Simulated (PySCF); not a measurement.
**Geometry relaxation of C₃H₈Si (charge +1)**

C₃H₈Si, charge +1, multiplicity 2, SMILES [CH2+][Si](C)C, computed with PBE0-D3(BJ)/def2-SVP geometry optimisation, gas phase (PySCF 2.14.0).

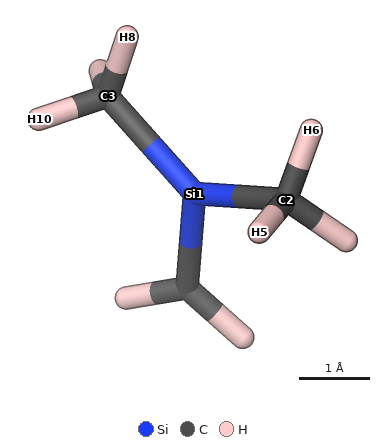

Figure 1. The structure as given in the input (stick view, seen at a tilt; atoms are numbered from 1 in the order of the input). Bond lengths as drawn: C–H 1.08 to 1.09 Å and C–Si 1.84 to 1.88 Å.

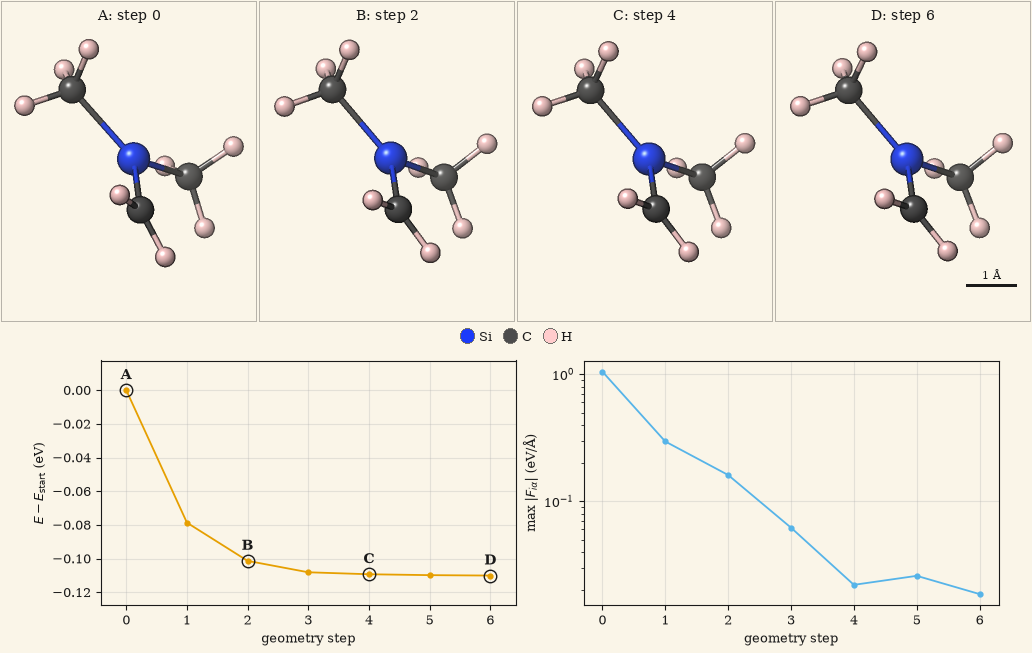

Figure 2. Frames of the relaxation (ball-and-stick view, seen at a tilt) above the curves, on which the letters mark them (steps are counted from 0).

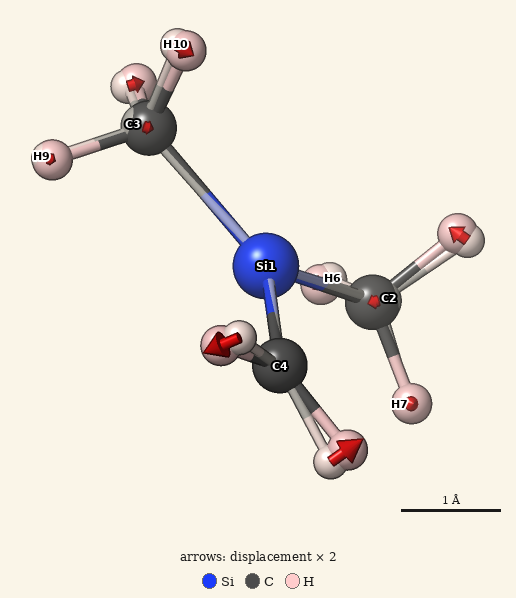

Figure 3. Start (faint) and end (solid) with the displacements as red arrows, magnified 2 times (ball-and-stick view, seen at a tilt). The two geometries are laid on each other by the best rigid fit. After 6 geometry steps the energy has fallen by 0.110 eV. The largest force component goes from 1 to 0.019 eV/Å. The largest move after the best rigid fit is that of H12, 0.22 Å. Largest moves by element: H 0.22 Å, C 0.06 Å, Si 0.02 Å. Distances before and after: Si1–C2 1.877 → 1.829 Å, Si1–C4 1.836 → 1.810 Å, C2–H5 1.090 → 1.107 Å, C4–H11 1.081 → 1.097 Å. Among the angles that change: Si1–C2–H5 111.2° → 108.2°, Si1–C3–H10 111.0° → 109.0°. (Atoms are counted from 1 in the order of the input.)

These pictures come from the run below.

**Input file**
```
{"job": {"xc": "PBE0", "basis": "def2-SVP", "d3": "d3bj", "grid": 1, "kind": "geom"}, "charge": 1, "multiplicity": 2}
Si     0.054223     0.533006     0.449263
C     -0.103330     1.881013    -0.846642
C     -1.424145    -0.202416     1.342397
C      1.724323    -0.081212     0.900598
H     -0.133089     2.868775    -0.386174
H     -1.017140     1.773486    -1.432079
H      0.739291     1.873257    -1.538746
H     -2.365697     0.057692     0.857944
H     -1.365567    -1.290218     1.388403
H     -1.477703     0.156949     2.370286
H      2.599415     0.099818     0.293002
H      1.906947    -0.655298     1.798113
```

The first line tells a small driver script what to run in PySCF; the rest is the geometry in Å.

Command:
```bash
OMP_NUM_THREADS=1 python <driver script> task.json out
```

**Log**
```
step   0  E = -407.86734466  max force = 0.020406
step   1  E = -407.87023551  max force = 0.005752
step   2  E = -407.87106920  max force = 0.003132
step   3  E = -407.87131824  max force = 0.001206
step   4  E = -407.87136128  max force = 0.000428
step   5  E = -407.87138065  max force = 0.000504
step   6  E = -407.87138973  max force = 0.000361
optimisation converged
```

**Trajectory as extended XYZ (Å, eV, eV/Å), 7 frames, from step=0 to step=6**
```
12
Properties=species:S:1:pos:R:3:forces:R:3 step=0 energy=-11098.63576
Si    0.0542    0.5330    0.4493   -0.2216   0.0948   0.0268
C    -0.1033    1.8810   -0.8466    0.1260  -0.9559   0.4323
C    -1.4242   -0.2024    1.3424    0.6327   0.4127  -0.7009
C     1.7243   -0.0812    0.9006   -1.0493   0.4053  -0.2857
H    -0.1331    2.8688   -0.3862   -0.0132   0.3983   0.3807
H    -1.0171    1.7735   -1.4321   -0.4061  -0.1203  -0.0808
H     0.7393    1.8733   -1.5388    0.3848  -0.0630  -0.1354
H    -2.3657    0.0577    0.8579   -0.2314   0.2024  -0.2438
H    -1.3656   -1.2902    1.3884    0.2048  -0.4250   0.0090
H    -1.4777    0.1570    2.3703    0.1168   0.2182   0.4821
H     2.5994    0.0998    0.2930    0.4508   0.2006  -0.3667
H     1.9069   -0.6553    1.7981    0.0057  -0.3683   0.4822
12
Properties=species:S:1:pos:R:3:forces:R:3 step=1 energy=-11098.71443
Si    0.0033    0.4990    0.4934    0.1796   0.1189  -0.2077
C     0.3431    1.6464   -0.9029   -0.2958  -0.0051   0.0763
C    -1.6751    0.2341    1.1893    0.1490  -0.1415   0.1189
C     1.4521   -0.3653    1.1631    0.0279   0.1098   0.0040
H     0.4040    2.6761   -0.4976   -0.0201  -0.0305  -0.0135
H    -0.5088    1.6335   -1.6031    0.0341   0.0610  -0.0283
H     1.2755    1.4451   -1.4496    0.0216  -0.0944   0.0931
H    -2.4874    0.6470    0.5737    0.0965   0.0314  -0.0611
H    -1.8219   -0.8551    1.3100   -0.0662   0.0533   0.0265
H    -1.7457    0.6737    2.2032    0.0466  -0.0238  -0.0591
H     2.4195   -0.2275    0.6550   -0.0899  -0.0665   0.1040
H     1.4778   -0.9925    2.0629   -0.0833  -0.0126  -0.0531
12
Properties=species:S:1:pos:R:3:forces:R:3 step=2 energy=-11098.73711
Si    0.0189    0.5018    0.4814    0.1252   0.0847  -0.1611
C     0.3153    1.6542   -0.9086   -0.1258   0.0186  -0.0205
C    -1.6461    0.2322    1.1837    0.0333  -0.1431   0.1029
C     1.4537   -0.3618    1.1686    0.0399  -0.0208   0.0731
H     0.3701    2.6825   -0.5016    0.0096  -0.0021  -0.0026
H    -0.5337    1.6405   -1.6118    0.0270   0.0088  -0.0035
H     1.2520    1.4512   -1.4466    0.0260  -0.0159   0.0222
H    -2.4444    0.6569    0.5594    0.0225   0.0233  -0.0214
H    -1.8121   -0.8524    1.3103   -0.0513   0.0281   0.0177
H    -1.7077    0.6785    2.1930    0.0044   0.0077   0.0007
H     2.4472   -0.2673    0.7118   -0.0252   0.0343  -0.0200
H     1.4231   -1.0019    2.0577   -0.0856  -0.0235   0.0125
12
Properties=species:S:1:pos:R:3:forces:R:3 step=3 energy=-11098.74389
Si    0.0235    0.5075    0.4625   -0.0011  -0.0156  -0.0006
C     0.3082    1.6631   -0.9241   -0.0279   0.0220  -0.0220
C    -1.6275    0.2190    1.1917   -0.0211  -0.0194  -0.0129
C     1.4420   -0.3569    1.1746    0.0620  -0.0406   0.0285
H     0.3604    2.6907   -0.5158    0.0108   0.0043   0.0053
H    -0.5307    1.6505   -1.6381    0.0046  -0.0179  -0.0024
H     1.2537    1.4580   -1.4467    0.0080   0.0105  -0.0082
H    -2.4245    0.6519    0.5714   -0.0385   0.0048   0.0200
H    -1.8077   -0.8612    1.3261    0.0016   0.0033  -0.0121
H    -1.6747    0.6716    2.1986    0.0036   0.0283   0.0101
H     2.4473   -0.2673    0.7469    0.0314   0.0182  -0.0006
H     1.3665   -1.0125    2.0506   -0.0333   0.0020  -0.0051
12
Properties=species:S:1:pos:R:3:forces:R:3 step=4 energy=-11098.74506
Si    0.0282    0.5045    0.4577   -0.0179  -0.0108   0.0077
C     0.3036    1.6643   -0.9288    0.0203   0.0015  -0.0049
C    -1.6244    0.2187    1.1903    0.0007   0.0067  -0.0148
C     1.4466   -0.3592    1.1772    0.0162  -0.0147   0.0051
H     0.3521    2.6916   -0.5190    0.0009  -0.0013   0.0039
H    -0.5349    1.6467   -1.6428   -0.0028  -0.0165   0.0012
H     1.2506    1.4653   -1.4518   -0.0012   0.0115  -0.0079
H    -2.4250    0.6544    0.5755   -0.0088  -0.0018   0.0129
H    -1.8091   -0.8602    1.3269    0.0047  -0.0041  -0.0034
H    -1.6651    0.6752    2.1964    0.0059   0.0101   0.0036
H     2.4601   -0.2670    0.7684   -0.0014   0.0220  -0.0025
H     1.3535   -1.0200    2.0476   -0.0166  -0.0026  -0.0009
12
Properties=species:S:1:pos:R:3:forces:R:3 step=5 energy=-11098.74559
Si    0.0286    0.5026    0.4539   -0.0093  -0.0037   0.0056
C     0.3039    1.6631   -0.9326    0.0259  -0.0075   0.0013
C    -1.6229    0.2184    1.1902   -0.0023   0.0197  -0.0087
C     1.4460   -0.3592    1.1791   -0.0074   0.0023  -0.0056
H     0.3473    2.6904   -0.5221   -0.0088  -0.0017  -0.0010
H    -0.5337    1.6394   -1.6475   -0.0036  -0.0047  -0.0007
H     1.2525    1.4697   -1.4550   -0.0049   0.0037  -0.0013
H    -2.4282    0.6547    0.5817    0.0040  -0.0044   0.0038
H    -1.8076   -0.8602    1.3290    0.0038  -0.0030   0.0032
H    -1.6561    0.6777    2.1957    0.0041  -0.0043  -0.0004
H     2.4632   -0.2553    0.7820   -0.0062   0.0077   0.0069
H     1.3434   -1.0269    2.0432    0.0047  -0.0042  -0.0032
12
Properties=species:S:1:pos:R:3:forces:R:3 step=6 energy=-11098.74583
Si    0.0283    0.5016    0.4520    0.0014   0.0016   0.0011
C     0.3047    1.6606   -0.9355    0.0133  -0.0089   0.0023
C    -1.6223    0.2193    1.1901   -0.0016   0.0152   0.0010
C     1.4450   -0.3582    1.1810   -0.0186   0.0083  -0.0067
H     0.3410    2.6886   -0.5259   -0.0106   0.0001  -0.0036
H    -0.5315    1.6305   -1.6519   -0.0013   0.0016  -0.0024
H     1.2551    1.4722   -1.4561   -0.0021  -0.0016   0.0028
H    -2.4306    0.6549    0.5854    0.0060  -0.0027  -0.0036
H    -1.8062   -0.8591    1.3314    0.0011  -0.0009   0.0043
H    -1.6505    0.6801    2.1952    0.0004  -0.0076  -0.0005
H     2.4643   -0.2425    0.7930   -0.0002  -0.0008   0.0075
H     1.3388   -1.0334    2.0388    0.0121  -0.0043  -0.0023
```

**Results in brief**

```tsv
quantity	value
outcome	converged
total energy	−407.871390 hartree
⟨S²⟩	0.753
point group	C1
hardware	1 CPU thread, shared host
wall time	25 s
peak memory	0.5 GiB
```

Hardware used: one thread of Arm Neoverse V2. The machine was shared with other jobs.
